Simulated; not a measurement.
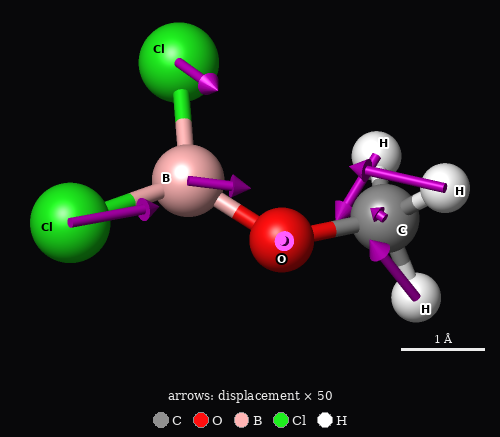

A relaxation of CH3BCl2O. The starting structure is drawn; purple arrows show the displacements, magnified 50 times. The two geometries are superimposed by the best rigid fit.

Style: ball-and-stick. Shown from a free direction.

The start comes from PBE-D4/def2-SVP.

Computed with an electronic-structure code, RKS PBE0-D4/def2-TZVP.

Input
```yaml
crystal:
  periodic: [false, false, false]
  atoms:
    - {symbol: C, position_ang: [-0.174337, -0.648133, 0.941999]}
    - {symbol: O, position_ang: [-0.003875, -0.547715, -0.466660]}
    - {symbol: B, position_ang: [0.215941, 0.580481, -1.161351]}
    - {symbol: Cl, position_ang: [0.382796, 0.456647, -2.914073]}
    - {symbol: Cl, position_ang: [0.344107, 2.175618, -0.386979]}
    - {symbol: H, position_ang: [0.464264, -1.474720, 1.311147]}
    - {symbol: H, position_ang: [0.096960, 0.293798, 1.460082]}
    - {symbol: H, position_ang: [-1.233655, -0.893075, 1.160035]}
basis:
  gaussian: {orbitals: def2-TZVP}
hamiltonian: {xc: pbe0, dispersion: d4}
relax: {f_tol: 0.005, max_steps: 150}
```

Q: What did the optimiser do to the structure, and how much energy did it gain?

A: The largest move after the best rigid fit is that of Cl4, 0.026 Å. Largest moves by element: Cl 0.026 Å, H 0.026 Å, B 0.016 Å, O 0.006 Å, C 0.005 Å. Among the contacts that change: C1–H6 1.108 → 1.090 Å, B3–Cl5 1.778 → 1.763 Å, B3–Cl4 1.765 → 1.752 Å, O2–B3 1.343 → 1.331 Å. Over 5 accepted moves (6 points after the start) the energy falls by 0.63 kcal/mol. Largest force component: 0.54 eV/Å at the start, 0.0046 eV/Å at the end. The line search rejected the trial step at point 3 of the run, counted from 0. The run took roughly 80 core-seconds on a shared host.
